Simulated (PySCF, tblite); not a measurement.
# C₂H₁₃GeNSi₃: geometry, infrared bands and NMR shifts

What infrared bands and NMR shifts should C₂H₁₃GeNSi₃ (`C=C[SiH2][GeH2][SiH2]N[SiH3]`) show?

The runs use tblite 0.8.0 and PySCF 2.14.0, with density-fitted response routines of our own; the level of theory stands in each step. All values are computed, except where a source is named. Atoms count from 0, in the outputs and in this text.

## Step 1: Starting geometry

20 atoms, charge 0, multiplicity 1; geometry from: force field or distance geometry start.

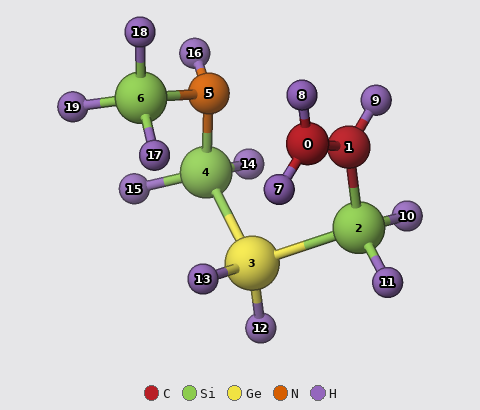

As it starts; carbon red, silicon green, germanium yellow, nitrogen orange, hydrogen purple, atoms numbered.

## Step 2: Relaxing the molecule with GFN2-xTB

Job settings and geometry (Å):

```
{"job": {"kind": "relax", "xc": "GFN2-xTB", "basis": "xTB"}, "charge": 0, "multiplicity": 1}
C     -2.079800    -0.565900     1.300200
C     -1.906000    -1.289400     0.192500
Si    -1.877200    -0.517300    -1.468100
Ge    -0.172400     1.040300    -1.586100
Si     1.810000    -0.035600    -1.036200
N      1.619900    -0.936600     0.491200
Si     1.631200     0.253700     1.832300
H     -2.230200     0.515700     1.245600
H     -2.082900    -1.042900     2.276900
H     -1.754600    -2.366400     0.288600
H     -1.669900    -1.552800    -2.491500
H     -3.175400     0.154000    -1.714100
H     -0.087400     1.627800    -2.996300
H     -0.437800     2.163700    -0.556700
H      2.128400    -0.976200    -2.115800
H      2.898800     0.949800    -0.926600
H      2.485500    -1.514900     0.609800
H      0.483400     1.157100     1.705300
H      1.522600    -0.462900     3.121100
H      2.888500     1.022900     1.825000
```

On the command line:

```console
> OMP_NUM_THREADS=1 python probes_run.py task.json out
```

This one command runs all jobs of the session in turn.

Log:

```text
step      E/eV     max force
  0    -569.68852    1.867
  1    -569.79893    1.335
  2    -569.87387    0.890
  3    -569.92727    0.750
  4    -569.97976    0.578
  5    -570.02301    0.515
  6    -570.05057    0.569
  7    -570.09026    0.455
  8    -570.11508    0.355
  9    -570.13322    0.313
 10    -570.14560    0.308
 11    -570.15876    0.286
 12    -570.17218    0.290
 13    -570.18233    0.223
 14    -570.18899    0.191
 15    -570.19430    0.164
 16    -570.19857    0.156
 17    -570.20197    0.145
 18    -570.20534    0.147
 19    -570.20876    0.178
 20    -570.21241    0.157
 21    -570.21587    0.176
 22    -570.21835    0.134
 23    -570.22030    0.119
 24    -570.22246    0.117
 25    -570.22431    0.120
 26    -570.22598    0.122
 27    -570.22744    0.118
 28    -570.22862    0.097
 29    -570.22947    0.065
 30    -570.23003    0.058
 31    -570.23047    0.065
 32    -570.23097    0.073
 33    -570.23163    0.087
 34    -570.23251    0.116
 35    -570.23344    0.102
 36    -570.23417    0.077
 37    -570.23474    0.071
 38    -570.23536    0.061
 39    -570.23615    0.086
 40    -570.23697    0.083
 41    -570.23764    0.057
 42    -570.23817    0.052
 43    -570.23878    0.091
 44    -570.23979    0.129
 45    -570.24125    0.129
 46    -570.24277    0.084
 47    -570.24388    0.066
 48    -570.24469    0.066
 49    -570.24541    0.119
 50    -570.24647    0.110
 51    -570.24767    0.086
 52    -570.24919    0.087
 53    -570.24978    0.081
 54    -570.25165    0.075
 55    -570.25267    0.064
 56    -570.25319    0.041
 57    -570.25340    0.038
 58    -570.25359    0.032
 59    -570.25381    0.040
 60    -570.25417    0.046
 61    -570.25440    0.041
 62    -570.25470    0.052
 63    -570.25499    0.050
 64    -570.25532    0.037
 65    -570.25564    0.041
 66    -570.25593    0.041
 67    -570.25618    0.036
 68    -570.25644    0.039
 69    -570.25675    0.035
 70    -570.25711    0.046
 71    -570.25750    0.044
 72    -570.25785    0.034
 73    -570.25817    0.040
 74    -570.25851    0.044
 75    -570.25892    0.042
 76    -570.25935    0.046
 77    -570.25970    0.038
 78    -570.25992    0.030
 79    -570.26006    0.034
 80    -570.26021    0.029
 81    -570.26042    0.037
 82    -570.26069    0.037
 83    -570.26092    0.037
 84    -570.26106    0.026
 85    -570.26114    0.027
 86    -570.26124    0.030
 87    -570.26136    0.027
 88    -570.26146    0.021
 89    -570.26152    0.021
 90    -570.26157    0.019
 91    -570.26161    0.015
 92    -570.26166    0.019
 93    -570.26170    0.018
 94    -570.26173    0.023
 95    -570.26176    0.023
 96    -570.26181    0.024
 97    -570.26188    0.022
 98    -570.26194    0.018
 99    -570.26199    0.026
100    -570.26204    0.029
101    -570.26210    0.026
102    -570.26218    0.021
103    -570.26227    0.019
104    -570.26234    0.014
105    -570.26238    0.013
106    -570.26241    0.016
107    -570.26247    0.022
108    -570.26256    0.031
109    -570.26268    0.030
110    -570.26279    0.024
111    -570.26288    0.019
112    -570.26296    0.020
113    -570.26304    0.030
114    -570.26313    0.029
115    -570.26322    0.023
116    -570.26334    0.025
117    -570.26350    0.034
118    -570.26372    0.045
119    -570.26395    0.046
120    -570.26412    0.031
121    -570.26424    0.032
122    -570.26435    0.033
123    -570.26451    0.037
124    -570.26469    0.041
125    -570.26489    0.034
126    -570.26509    0.038
127    -570.26534    0.058
128    -570.26567    0.070
129    -570.26609    0.072
130    -570.26641    0.055
131    -570.26681    0.048
132    -570.26708    0.042
133    -570.26747    0.049
134    -570.26787    0.061
135    -570.26855    0.107
136    -570.26933    0.096
137    -570.26990    0.133
138    -570.27077    0.102
139    -570.27168    0.065
140    -570.27288    0.086
141    -570.27384    0.070
142    -570.27464    0.073
143    -570.27518    0.077
144    -570.27581    0.085
145    -570.27675    0.069
146    -570.27811    0.064
147    -570.27836    0.069
148    -570.27866    0.057
149    -570.27900    0.060
150    -570.27940    0.058
151    -570.27984    0.043
152    -570.28015    0.040
153    -570.28041    0.053
154    -570.28060    0.053
155    -570.28079    0.036
156    -570.28097    0.028
157    -570.28110    0.030
158    -570.28135    0.041
159    -570.28164    0.040
160    -570.28191    0.044
161    -570.28210    0.032
162    -570.28225    0.032
163    -570.28245    0.038
164    -570.28275    0.045
165    -570.28314    0.057
166    -570.28357    0.067
167    -570.28399    0.064
168    -570.28451    0.061
169    -570.28500    0.055
170    -570.28556    0.078
171    -570.28599    0.081
172    -570.28647    0.059
173    -570.28688    0.050
174    -570.28735    0.039
175    -570.28779    0.046
176    -570.28834    0.071
177    -570.28883    0.077
178    -570.28953    0.065
179    -570.29034    0.071
180    -570.29090    0.049
181    -570.29114    0.046
182    -570.29127    0.027
183    -570.29137    0.035
184    -570.29153    0.043
185    -570.29169    0.040
186    -570.29186    0.037
187    -570.29197    0.020
188    -570.29204    0.018
189    -570.29211    0.021
190    -570.29218    0.018
191    -570.29225    0.042
192    -570.29232    0.028
193    -570.29242    0.015
194    -570.29249    0.019
195    -570.29258    0.026
196    -570.29266    0.022
197    -570.29275    0.017
198    -570.29283    0.019
199    -570.29290    0.022
200    -570.29298    0.020
201    -570.29308    0.028
202    -570.29320    0.029
203    -570.29334    0.033
204    -570.29350    0.029
205    -570.29365    0.027
206    -570.29377    0.032
207    -570.29394    0.035
208    -570.29418    0.045
209    -570.29440    0.059
210    -570.29454    0.025
211    -570.29467    0.026
212    -570.29482    0.037
213    -570.29498    0.043
214    -570.29517    0.043
215    -570.29534    0.057
216    -570.29553    0.040
217    -570.29574    0.039
218    -570.29600    0.029
219    -570.29615    0.030
220    -570.29631    0.023
221    -570.29642    0.023
222    -570.29650    0.018
223    -570.29656    0.024
224    -570.29661    0.019
225    -570.29665    0.022
226    -570.29670    0.016
227    -570.29675    0.014
228    -570.29680    0.012
229    -570.29683    0.012
230    -570.29686    0.015
231    -570.29689    0.015
232    -570.29691    0.016
233    -570.29694    0.014
234    -570.29696    0.016
235    -570.29699    0.015
236    -570.29703    0.015
237    -570.29708    0.020
238    -570.29714    0.021
239    -570.29720    0.017
240    -570.29724    0.013
241    -570.29727    0.014
242    -570.29731    0.015
243    -570.29736    0.014
244    -570.29740    0.013
245    -570.29743    0.011
246    -570.29746    0.013
247    -570.29748    0.012
248    -570.29751    0.016
249    -570.29754    0.017
250    -570.29756    0.012
251    -570.29758    0.006
```

The steps of the relaxation: (not every step is listed)

```
step  energy from step 0 (eV)  largest force (eV/Å)
   0                   0.0000                1.8668
   1                  -0.1104                1.3355
   2                  -0.1853                0.8901
   3                  -0.2387                0.7497
   4                  -0.2912                0.5783
   5                  -0.3345                0.5149
   6                  -0.3620                0.5689
   7                  -0.4017                0.4550
   8                  -0.4266                0.3550
  31                  -0.5419                0.0655
  54                  -0.5631                0.0753
  77                  -0.5712                0.0381
 100                  -0.5735                0.0286
 123                  -0.5760                0.0366
 146                  -0.5896                0.0640
 169                  -0.5965                0.0552
 192                  -0.6038                0.0277
 215                  -0.6068                0.0570
 238                  -0.6086                0.0214
 246                  -0.6089                0.0135
 247                  -0.6090                0.0124
 248                  -0.6090                0.0158
 249                  -0.6090                0.0169
 250                  -0.6090                0.0115
 251                  -0.6091                0.0065
```

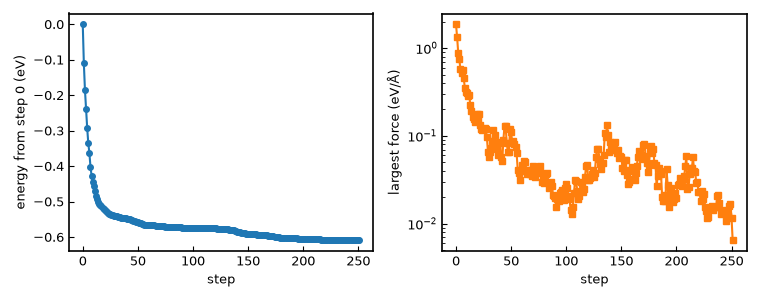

Energy and force, step by step.

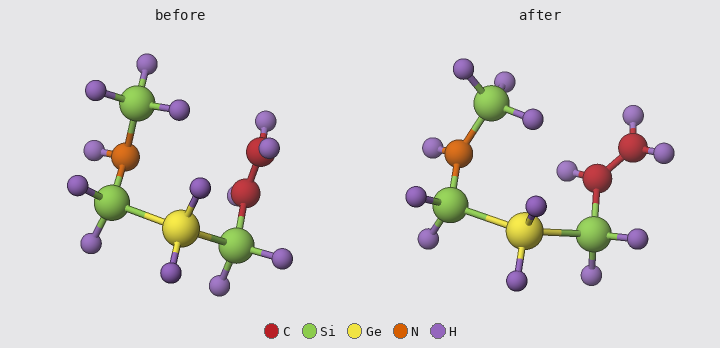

The geometry before (left) and after (right).

Distances of close pairs at the start and the end, largest changes first:

```
   bond  before (Å)  after (Å)  change (Å)
 N5–Si6       1.793      1.731      -0.062
 C1–Si2       1.832      1.881      +0.050
 Si4–N5       1.784      1.736      -0.047
Si2–Ge3       2.312      2.354      +0.041
 N5–H16       1.048      1.007      -0.040
Ge3–H13       1.547      1.520      -0.026
  C0–H7       1.093      1.079      -0.015
Ge3–Si4       2.322      2.336      +0.015
```

The final coordinates are the input of the step that follows.

## Step 3: Vibrational analysis with GFN2-xTB

Job settings and geometry (Å):

```
{"job": {"kind": "ir", "xc": "GFN2-xTB", "basis": "xTB"}, "charge": 0, "multiplicity": 1}
C     -2.630033    -0.769593     1.497656
C     -1.816493    -1.027357     0.486745
Si    -1.957634    -0.281124    -1.234487
Ge     0.031550     0.871201    -1.739746
Si     2.173487     0.068381    -1.264257
N      2.166139    -0.586501     0.343545
Si     1.556807     0.108292     1.807336
H     -3.477172    -0.111494     1.386146
H     -2.496363    -1.197390     2.480459
H     -0.977597    -1.692795     0.660370
H     -2.161474    -1.382431    -2.190862
H     -3.149689     0.576218    -1.289467
H      0.010160     1.162493    -3.234266
H     -0.081815     2.306772    -1.252403
H      2.548027    -1.066257    -2.120002
H      3.220732     1.093849    -1.410777
H      2.874687    -1.285960     0.497264
H      0.372743     0.882699     1.436785
H      1.235345    -1.019085     2.685285
H      2.553442     0.974099     2.451640
```

Log:

```text
mode    cm-1     km/mol
  1      16.1      0.09
  2      38.4      0.07
  3      52.9      0.60
  4      65.7      0.09
  5      72.0      0.23
  6      99.7      1.27
  7     129.2      1.20
  8     141.9      1.64
  9     231.0      9.13
 10     265.6      5.02
 11     270.0     19.82
 12     332.5      0.96
 13     372.9      0.54
 14     400.8      8.83
 15     423.3     29.97
 16     439.0     40.97
 17     477.0     17.18
 18     560.0      3.38
 19     569.2     49.08
 20     577.0     21.58
 21     589.1    104.71
 22     608.0    626.84
 23     616.0    219.99
 24     663.0     27.20
 25     683.7     82.83
 26     716.0     45.32
 27     752.0    326.93
 28     768.0    440.71
 29     786.2    184.34
 30     798.2    271.79
 31     805.7    243.20
 32     826.4    259.77
 33     908.0    260.69
 34     915.0     13.11
 35     982.7    169.27
 36    1004.3      9.06
 37    1023.8     13.40
 38    1195.0    183.01
 39    1271.6      0.53
 40    1420.8      1.71
 41    1668.0      9.93
 42    1813.8    458.46
 43    1880.3    599.22
 44    2145.9    273.14
 45    2166.7    323.76
 46    2186.5    271.90
 47    2193.5    417.41
 48    2200.3    460.15
 49    2242.2    213.62
 50    2250.8    352.36
 51    3013.8     39.52
 52    3066.6     40.24
 53    3095.3     38.60
 54    3465.2      3.07
```

The strongest bands and the atoms that carry them (share of the mass-weighted mode):

```
cm⁻¹  km/mol                                   atoms
 608   626.8                      H13 38 %, H15 28 %
 752   326.9  H17 27 %, H14 14 %, H18 13 %, Si4 12 %
 768   440.7                      H17 37 %, H18 34 %
1814   458.5                      H12 53 %, H13 46 %
1880   599.2                      H13 53 %, H12 46 %
2194   417.4                                H11 89 %
2200   460.1                                H19 90 %
2251   352.4                                H17 93 %
```

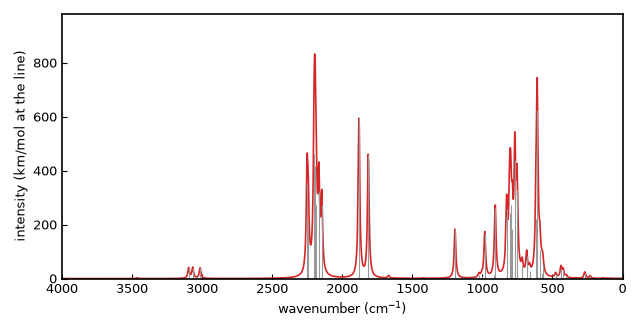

The infrared spectrum from these modes, unscaled. Lines are broadened to a width of 14 cm⁻¹ (Lorentzian).

## Step 4: NMR shieldings: PBE0/pcSseg-1

Settings changed since step 3:

```diff
@@ -1,2 +1,2 @@
-{"job": {"kind": "ir", "xc": "GFN2-xTB", "basis": "xTB"}, "charge": 0, "multiplicity": 1}
+{"job": {"kind": "nmr", "xc": "PBE0", "basis": "pcSseg-1"}, "charge": 0, "multiplicity": 1}
 C     -2.630033    -0.769593     1.497656
```

Level: GIAO PBE0/pcSseg-1 NMR shielding, non-relativistic, gas phase.

Log:

```text
coarse grid: 74272 points
cycle   1  E = -3083.1217699212  dE = -3.509e-01  |g| = 9.604e-01  |ddm| = 4.143e+00
cycle   2  E = -3083.0527475677  dE =  6.902e-02  |g| = 1.058e+00  |ddm| = 1.254e+00
cycle   3  E = -3083.2079794831  dE = -1.552e-01  |g| = 1.656e-01  |ddm| = 9.142e-01
cycle   4  E = -3083.2136200287  dE = -5.641e-03  |g| = 5.816e-02  |ddm| = 1.859e-01
cycle   5  E = -3083.2141762865  dE = -5.563e-04  |g| = 1.003e-02  |ddm| = 5.186e-02
cycle   6  E = -3083.2141975385  dE = -2.125e-05  |g| = 3.724e-03  |ddm| = 1.403e-02
cycle   7  E = -3083.2142007992  dE = -3.261e-06  |g| = 1.259e-03  |ddm| = 3.815e-03
final grid: 152064 points
cycle   8  E = -3083.2142020021  dE =  6.180e-07  |g| = 2.096e-03  |ddm| = 3.707e-03
cycle   9  E = -3083.2141996774  dE =  2.325e-06  |g| = 3.659e-03  |ddm| = 4.387e-03
cycle  10  E = -3083.2142031330  dE = -3.456e-06  |g| = 1.756e-04  |ddm| = 2.767e-03
cycle  11  E = -3083.2142031406  dE = -7.547e-09  |g| = 3.332e-05  |ddm| = 2.121e-04
cycle  12  E = -3083.2142031407  dE = -1.378e-10  |g| = 4.058e-06  |ddm| = 3.141e-05
converged SCF energy = -3083.2142031407

GIAO shielding tensors (ppm)
atom      isotropic    diamagn.    paramagn.     s11        s22        s33       span
  0 C       44.220     252.391    -208.171    -80.912     53.069    160.505    241.417
  1 C       44.780     263.043    -218.263    -73.842     31.862    176.320    250.162
  2 Si     410.440     881.358    -470.918    369.913    407.848    453.558     83.645
  3 Ge    1760.045    2761.464   -1001.418   1720.841   1749.727   1809.567     88.726
  4 Si     385.969     880.203    -494.235    325.904    374.510    457.491    131.587
  5 N      270.420     323.518     -53.098    236.260    257.023    317.978     81.718
  6 Si     401.276     881.043    -479.767    361.364    382.005    460.459     99.094
  7 H       25.417      30.147      -4.731     21.514     24.788     29.947      8.434
  8 H       25.350      30.104      -4.754     21.572     24.735     29.743      8.170
  9 H       25.183      35.434     -10.251     21.662     25.128     28.759      7.097
 10 H       27.050      28.537      -1.487     23.661     24.945     32.544      8.883
 11 H       27.223      29.264      -2.041     23.790     25.338     32.543      8.753
 12 H       28.787      30.354      -1.567     22.073     22.886     41.404     19.331
 13 H       28.254      31.728      -3.473     22.173     22.714     39.877     17.704
 14 H       26.409      28.879      -2.470     22.573     25.169     31.484      8.912
 15 H       26.266      28.182      -1.916     21.585     24.824     32.389     10.803
 16 H       32.384      30.624       1.760     22.102     29.502     45.546     23.444
 17 H       27.052      33.546      -6.493     23.647     28.011     29.499      5.852
 18 H       27.021      31.022      -4.000     23.872     24.830     32.362      8.490
 19 H       26.915      29.426      -2.511     23.022     24.655     33.067     10.045
```

It took 2.1 min on 1 thread of Arm Neoverse N1, shared host; peak memory 1 GiB.

The references, computed at this level on geometries of the same kind, shield at (ppm): 1H TMS 31.72, 13C TMS 186.9, 29Si TMS 349.2, 15N NH3 267.7, 73Ge GeMe4 1331. Their shielding less the atom's gives the shift. The references are single molecules in the gas phase, so shifts against H2O, NH3, PH3, H3PO4 or CFCl3 are not on the usual liquid scales and can be off by tens of ppm. Atoms listed in one row are averaged.

```
        atoms                             environment  σ (ppm)  δ (ppm)
           C0                    terminal =CH2 carbon     44.2    142.7
           C1                               alkene CH     44.8    142.1
           H9                hydrogen on an alkene CH    25.18     6.53
           H8      hydrogen on a terminal =CH2 carbon    25.35     6.37
           H7      hydrogen on a terminal =CH2 carbon    25.42     6.30
     H14, H15   hydrogen on a silicon bonded to Ge, N    26.34     5.38
H17, H18, H19       hydrogen on a silicon bonded to N    27.00     4.72
     H10, H11   hydrogen on a silicon bonded to C, Ge    27.14     4.58
     H12, H13  hydrogen on a germanium bonded to 2 Si    28.52     3.20
          H16   hydrogen on a nitrogen bonded to 2 Si    32.38    -0.67
          Si4            silicon bonded to Ge, N, 2 H    386.0    -36.8
          Si6                silicon bonded to N, 3 H    401.3    -52.1
          Si2            silicon bonded to C, Ge, 2 H    410.4    -61.3
          Ge3           germanium bonded to 2 Si, 2 H     1760     -429
           N5              nitrogen bonded to 2 Si, H    270.4     -2.7
```

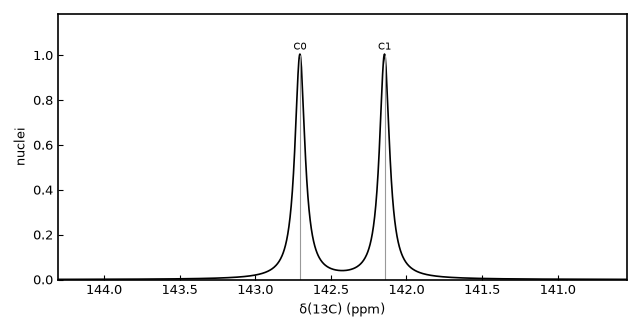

13C lines at the computed shifts, without couplings. Lines are broadened to a width of 0.08 ppm (Lorentzian).

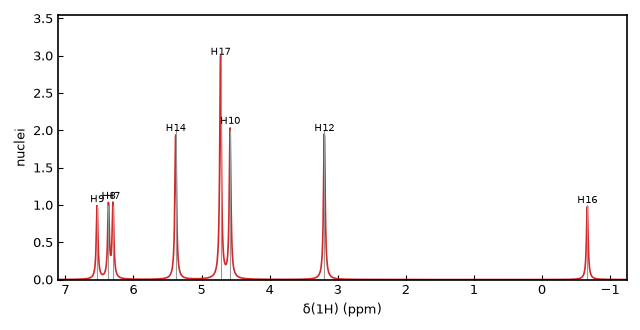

1H lines at the computed shifts, without couplings. Lines are broadened to a width of 0.03 ppm (Lorentzian).

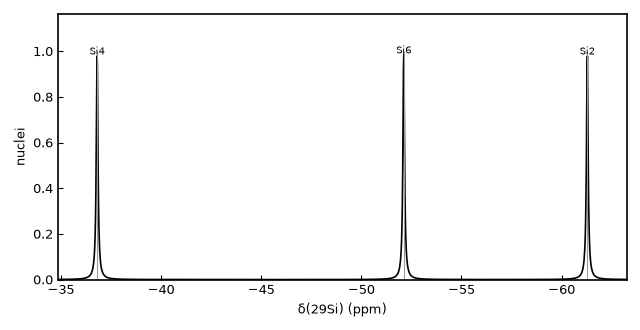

29Si lines at the computed shifts, without couplings. Lines are broadened to a width of 0.10 ppm (Lorentzian).

The run also stored atomic charges by several schemes (e):

```
atoms  Mulliken    IAO  Hirshfeld  ESP fit
   C0     -0.15  -0.28      -0.08    -0.37
   C1     -0.50  -0.41      -0.13    -0.22
  Si2      0.63   0.51       0.26     0.35
  Ge3     -0.55   0.00       0.12    -0.08
  Si4      0.72   0.65       0.29     0.49
   N5     -0.84  -0.94      -0.33    -0.75
  Si6      0.61   0.75       0.34     0.49
```

Mulliken charges:

C0 -0.15; C1 -0.50; Si2 0.63; Ge3 -0.55; Si4 0.72; N5 -0.84; Si6 0.61; H7 0.12; H8 0.12; H9 0.15; H10 -0.06; H11 -0.07; H12 0.03; H13 0.04; H14 -0.10; H15 -0.08; H16 0.22; H17 -0.08; H18 -0.11; H19 -0.10

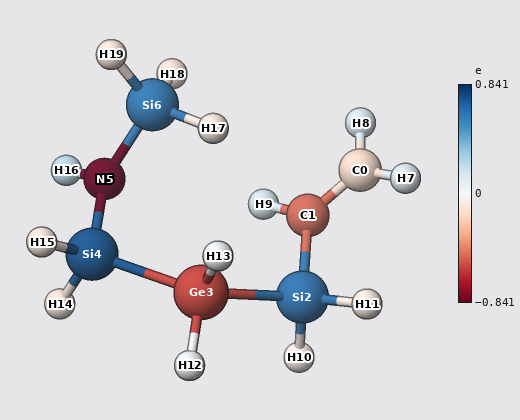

Mulliken charges, as colours on the atoms.

Mayer bond orders: C0–C1 1.99, C1–Si2 0.90, Si2–Ge3 0.86, Ge3–Si4 0.87, Si4–N5 0.95, N5–Si6 0.94.

The fields below are evaluated on a grid from the run's orbitals.

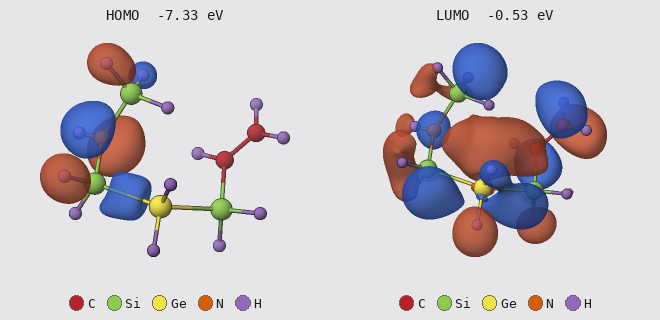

Frontier orbitals at PBE0/pcSseg-1; each surface holds 70 % of the orbital's density, blue and red mark the sign.

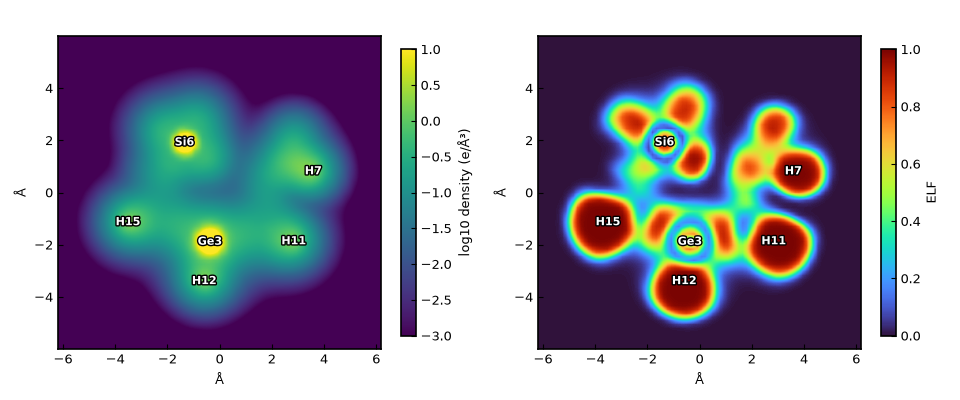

Density (left) and ELF (right) in a plane through or near 6 of the atoms.

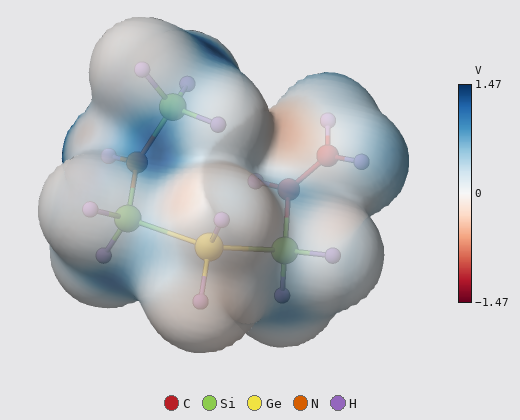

Electrostatic potential on the surface of density 0.002 e/bohr³; red is low, blue high. It runs from -0.54 V near C1 to 1.47 V near H16.

## Step 5: Results

```
                                                              quantity                                                value
                             strongest single infrared mode (GFN2-xTB)                                 608 cm⁻¹, 627 km/mol
                                          zero-point energy (GFN2-xTB)                                        80.4 kcal/mol
                                13C shifts against TMS (PBE0/pcSseg-1)                                     142.7, 142.1 ppm
1H shifts against TMS (PBE0/pcSseg-1, means over atoms taken as alike)  6.53, 6.37, 6.30, 5.38, 4.72, 4.58, 3.20, -0.67 ppm
                               29Si shifts against TMS (PBE0/pcSseg-1)                              -36.8, -52.1, -61.3 ppm
                             73Ge shifts against GeMe4 (PBE0/pcSseg-1)                                             -429 ppm
                                15N shifts against NH3 (PBE0/pcSseg-1)                                             -2.7 ppm
                                 surface potential, least and greatest                                   -0.54 V and 1.47 V
```

What this shows: Over 251 steps the energy fell by 0.609 eV; of the close pairs, N5–Si6 changed most, 1.793 to 1.731 Å. No mode is imaginary among the 54: a minimum at this level. The strongest single mode, at 608 cm⁻¹, is spread over many atoms; the largest shares are those of H13, H15. GFN2-xTB is a fitted tight-binding method: band positions and strengths are rough. Its intensities can rank the bands wrongly. C0 (terminal =CH2 carbon) lies farthest downfield among carbon, at 142.7 ppm; an sp2 carbon of a C=C bond. The most deshielded hydrogen is H9 (hydrogen on an alkene CH), at 6.53 ppm: olefinic region. At PBE0/pcSseg-1, counted by nearest atom on the grid, the HOMO lies on N5 50 %; H15 13 %, the LUMO on C0, C1 about 12 % each; Ge3 8 %. Spin-orbit coupling is left out, which matters for shieldings and couplings at and beside the heavy atoms.
